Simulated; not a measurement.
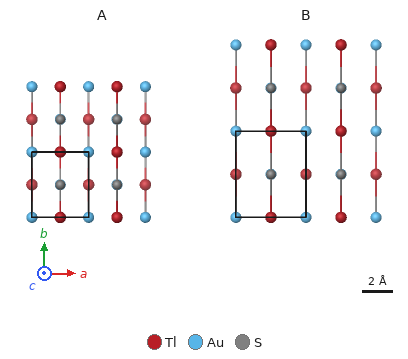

Two geometries of a crystal of TlAuS (built on the AlClO-59 type type), drawn at one scale. One is the start of a relaxation, the other its converged end. A ball-and-stick model of the cell of the calculation, repeated 2 × 2 × 1 with one cell outlined, seen along the c axis.

Level of theory: DFT, PBEsol, plane waves, PAW. (plane-wave cutoff 420 eV; k-point mesh 6 × 6 × 2; occupations fermi dirac; smearing width 0.03 eV; no spin polarisation; cell and atoms relaxed; force threshold 0.01 eV/Å; at most 120 steps)

**Which one is relaxed?**

Structure B is the relaxed one. After 34 accepted moves (38 points after the start) the energy has fallen by 7.013 eV per cell of the calculation. The largest force component goes from 5.3 to 0.0093 eV/Å. The pressure goes from 17.81 to −0.02 GPa. The line search rejected the trial step at point 27 of the run. At 3 points the geometry stayed and the basis and grid were re-selected for the new cell (energy shift of 0.170 eV per cell of the calculation at most each time). The largest moves relative to the cell, 0.77 Å, are those of Au atoms. Largest moves by element: Au 0.77 Å, Tl 0.47 Å, S 0.22 Å. The volume changes by −13.5 %, with a 3.878 → 4.791 Å (+23.5 %), b 4.468 → 5.896 Å (+32.0 %), c 9.785 → 5.190 Å (−47.0 %). Among the contacts that change: Au–S 6.232 → 2.319 Å, S–Tl 2.298 → 2.997 Å, Au–S 3.553 → 2.872 Å, S–Tl 2.445 → 2.817 Å. New bonds form: Au–S (3.55 → 2.87 Å), Au–S (6.23 → 2.32 Å). Among the angles between lasting bonds that change: Tl–S–Tl 104.9° → 116.5°, S–Tl–S 104.9° → 116.5°, S–Tl–S 152.9° → 159.2°. The space group stays Pmmn (No. 59).

The PBEsol relaxation behind this (6 atoms in its input) took 3.3 min of wall time on 2 threads of AMD EPYC 7R13 (Zen 3), with a peak memory of 0.72 GiB. Launch command: `dft run input.yaml --threads 2 --pin off --max-ram 29491MiB --backend cpu --events-out ev --progress --plain --runs-dir out`. The host was shared, so the time is rough. The program was a development build.
